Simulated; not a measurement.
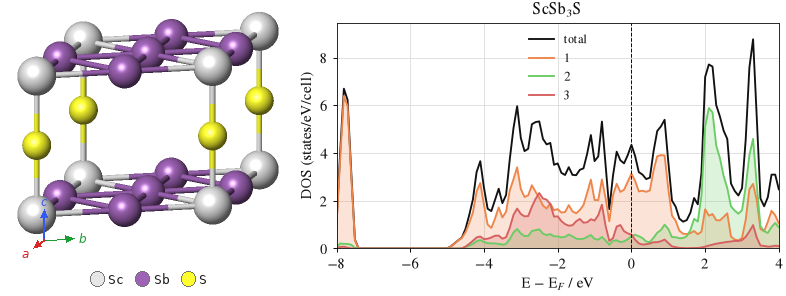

Density of states, beside the structure. Energies are counted from the Fermi level. The partial curves are projected on Löwdin-orthogonalised atomic shells.

Calculation on ScSb3S, space group P6/mmm, 5 atoms in the cell.

Method: DFT PBE, scalar-relativistic, plane waves, PAW, no spin polarisation, 6×6×8 k mesh, Gaussian smearing of 0.1 eV.

Assign each number in the legend. The candidates: S, Sb, Sc.

Answer. 1 is Sb; 2 is Sc; 3 is S.

Metal or insulator, and how many states lie at the Fermi level?

Answer. It is a metal. The density of states at the Fermi level is about 3.8 per eV and cell (mean within 0.25 eV), or 0.76 per atom.

The structure is an invented one, so it need not be a known or stable phase.

Time and hardware: the PBE single point behind this (5 atoms in its input) took 80 s of wall time on one thread of Intel Xeon Platinum 8375C (Ice Lake), with a peak memory of 0.81 GiB. The host was shared, and the program was a development build.
